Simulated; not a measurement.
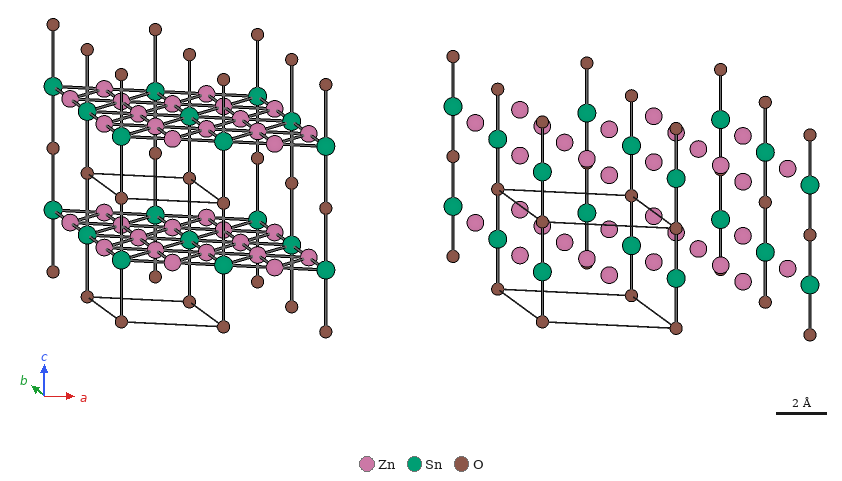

Two geometries of solid Zn3SnO (a generated structure, set up in P6/mmm) (coarse preliminary run), drawn at one scale. One is the start of a relaxation, the other its converged end. Style: ball-and-stick. Shown: the cell of the calculation, repeated 2 × 2 × 2 with one cell outlined, from a free direction.

Level of theory: DFT PBE, scalar-relativistic, plane waves, PAW. Settings: plane-wave cutoff 420 eV; k-point mesh 6 × 6 × 4; occupations gaussian; smearing width 0.1 eV; no spin polarisation; cell and atoms relaxed; force threshold 0.04 eV/Å; at most 70 steps.

> Which of the two is the end point?

The right one is the relaxed one. Over 12 accepted moves (15 points after the start) the energy falls by 3039 meV per atom. All forces vanish by symmetry, so only the cell relaxes. The pressure goes from 96.25 to 0.00 GPa. At 3 points the geometry stayed and the basis and grid were re-selected for the new cell (energy shift of 135 meV per atom at most each time). The atoms keep their places relative to the cell (all moves are under 0.005 Å). Cell: a = b 4.203 → 5.500 Å (+30.9 %), c 5.160 → 4.171 Å (−19.2 %). Volume +38.5 %. Some distances before and after: Sn–Zn 2.101 → 2.750 Å, Zn–Zn 2.101 → 2.750 Å, O–Sn 2.580 → 2.086 Å. Near contacts open: Sn–Zn (2.10 → 2.75 Å), Zn–Zn (2.10 → 2.75 Å). The space group stays P6/mmm (No. 191). Cost: 2.6 min on 1 thread of AMD EPYC (Zen 3), on a shared host, peak memory 0.44 GiB.
